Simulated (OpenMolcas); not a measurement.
**CCSD(T)/6-31G(d) (spherical functions) run of KLi (Lithium Potassium)**

Aim: the vertical electron affinity of KLi (Lithium Potassium) at CCSD(T)/6-31G* (spherical functions), from 2 runs. 

The results are computed with OpenMolcas 26.06.

## (1) The molecule

KLi has 2 atoms, charge 0, and is taken as a singlet. As SMILES, `[Li][K]`. Geometry: the measured bond length.

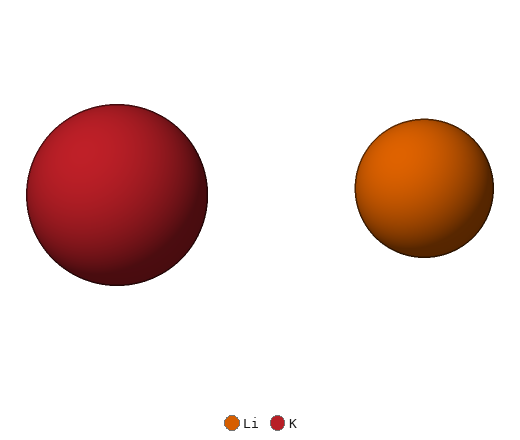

Viewed from a chosen angle; lithium orange, potassium red.

## (2) The energy at CCSD(T)/6-31G(d) (spherical functions)

job.inp reads:

```
>>> EXPORT MOLCAS_PRINT=2
&GATEWAY
BasLib=$CurrDir
Coord
2
bohr
Li     0.00000000     0.00000000     0.00000000
K      0.00000000     0.00000000     6.17940443
Basis=6-31Gs
Group=NoSym
&SEWARD
&SCF
PrOrbitals=1 1
&RASSCF
FileOrb=$Project.ScfOrb
Spin=1
Nactel=0 0 0
Inactive=11
Ras2=0
OutOrbitals=Canonical
OrbListing=Nothing
&MOTRA
JobIph
Frozen=5
&CCSDT
CCT
Triples=2
Iterations=50
Extrapolation=5 4
```

The basis set 6-31G* is read from a file made from the Basis Set Exchange's data (not shown).

Started as:

```
$ export MOLCAS_MEM=1860
$ pymolcas job.inp > job.log
```

The log of the run (excerpt; [...] marks lines left out):

```text
--- Start Module: gateway ---
[...]
--- Stop Module: gateway /rc=_RC_ALL_IS_WELL_ ---
[...]
      Basis functions           46
[...]
       Convergence after   8 Iterations
[...]
::    Total SCF energy                               -606.5484817871
[...]
      Total spin, S                                     0.0000000000
[...]
      Number of active orbitals                  0
[...]
      Spin quantum number                      0.0
[...]
      Active orbitals                            0
[...]
      Number of CSFs                             1
[...]
      Number of root(s) required                 1
[...]
      Convergence after  4 iterations
[...]
      Natural orbitals and occupation numbers for root  1
      ************************************************************************************************************************
      *                                                    Final results                                                     *
      ************************************************************************************************************************
[...]
::    RASSCF root number  1 Total energy:   -606.54848179
[...]
      Total electronic charge=   22.000000
      Total            charge=   -0.000000
[...]
      Dipole Moment (debye):
      Origin of the operator (angstrom)=    0.0000    0.0000    2.7710
                   X= -5.6051E-15               Y= -9.3380E-15               Z=  3.9497E+00           Total=  3.9497E+00
      Quadrupole Moment (debye*angstrom):
[...]
--- Start Module: motra ---
[...]
      *** WARNING: Default frozen orbitals is overwritten by user input.
      *** Default values:   7
[...]
--- Stop Module: motra /rc=_RC_ALL_IS_WELL_ ---
--- Start Module: ccsdt ---
[...]
      Convergence after                    12  Iterations
      Total energy (diff) :    -606.71060411       0.00000005
[...]
 METHOD                       : CCSD+T(CCSD)+<T3(1)WT1> = CCSD(T)
[...]
       CCSD     =      -606.7106041128529
[...]
--- Stop Module: ccsdt /rc=_RC_ALL_IS_WELL_ ---
[...]
```

It took 3.6 s on 1 thread of Arm Neoverse V1, shared host; peak memory 0.38 GiB.

## (3) The doublet anion at the same level

job.input reads:

```
* KLi CCSD(T)

&GATEWAY
 BasLib=$CurrDir
 Coord
 2
 bohr
 Li     0.00000000     0.00000000     0.00000000
 K      0.00000000     0.00000000     6.17940443
 Basis=6-31Gs
 Group=NoSym

&SEWARD

&SCF
 UHF
 Charge=-1
 Spin=2
 PrOrbitals=1 1

&RASSCF
 FileOrb=$Project.UnaOrb
 Spin=2
 Nactel=1 0 0
 Inactive=11
 Ras2=1
 OutOrbitals=Canonical
 OrbListing=Nothing

&MOTRA
 JobIph
 Frozen=5

&CCSDT
 CCT
 Triples=3
 Iterations=50
 Extrapolation=5 4
```

The basis set 6-31G* is read from a file made from the Basis Set Exchange's data (not shown).

Started as:

```
$ export MOLCAS_MEM=1860
$ pymolcas job.input > job.log
```

The log of the run (excerpt; [...] marks lines left out):

```text
--- Start Module: gateway ---
[...]
--- Stop Module: gateway /rc=_RC_ALL_IS_WELL_ ---
[...]
      Basis functions           46
[...]
       Convergence after  24 Iterations
[...]
::    Total SCF energy                               -606.5583699048
[...]
      Total spin, S                                     0.6769130544
[...]
      Number of active orbitals                  1
[...]
      Spin quantum number                      0.5
[...]
      Active orbitals                            1
[...]
      Number of CSFs                             1
[...]
      Number of root(s) required                 1
[...]
      Convergence after 17 iterations
[...]
      printout of CI-coefficients larger than  0.05 for root  1
      energy=    -606.553381
      conf/sym  1     Coeff  Weight
             1  u   1.00000 1.00000
      Natural orbitals and occupation numbers for root  1
      sym 1:   1.000000
      ************************************************************************************************************************
      *                                                    Final results                                                     *
[...]
::    RASSCF root number  1 Total energy:   -606.55338055
[...]
      Total electronic charge=   23.000000
      Total            charge=   -1.000000
[...]
      Dipole Moment (debye):
      Origin of the operator (angstrom)=    0.0000    0.0000    2.7710
                   X= -2.5965E-10               Y= -1.9260E-10               Z= -8.1651E-01           Total=  8.1651E-01
      Center of Charge (angstrom)
[...]
--- Start Module: motra ---
[...]
      *** WARNING: Default frozen orbitals is overwritten by user input.
      *** Default values:   7
[...]
--- Stop Module: motra /rc=_RC_ALL_IS_WELL_ ---
--- Start Module: ccsdt ---
[...]
      Convergence after                    21  Iterations
      Total energy (diff) :    -606.72259720      -0.00000007
[...]
 METHOD                       : CCSD+T(CCSD)+<T3(1)WT1>+<T3(1)UT2> = CCSD(T)
[...]
       CCSD     =      -606.7225971978793
[...]
--- Stop Module: ccsdt /rc=_RC_ALL_IS_WELL_ ---
[...]
```

Run time: 6 s. Hardware: 1 thread of Arm Neoverse V1, shared host; peak memory 0.38 GiB.

## (4) Summary of results

Level: CCSD(T)/6-31G* (spherical functions), 5 core orbitals frozen.

| quantity | value |
| --- | --- |
| singlet KLi: total energy | -606.71241 Eh |
| singlet KLi: dipole moment (mean-field density) | 3.95 D |
| singlet KLi: HOMO energy (Hartree–Fock orbitals) | -4.17 eV |
| singlet KLi: LUMO energy (Hartree–Fock orbitals) | 0.06 eV |
| singlet KLi: HOMO–LUMO gap (Hartree–Fock orbitals) | 4.23 eV |
| singlet KLi: correlation energy (5 core orbitals frozen) | -163.9 mEh |
| singlet KLi: (T) correction | -1.81 mEh |
| doublet anion: total energy | -606.72492 Eh |
| doublet anion: (T) correction | -2.32 mEh |
| vertical electron affinity (to the doublet anion) | 0.340 eV |

At fixed nuclei the extra electron is bound by 0.34 eV (32.8 kJ/mol). The basis has no diffuse functions, so the error can be as large as this value. The triples (singlet KLi) make up 1.1 % of the correlation energy.
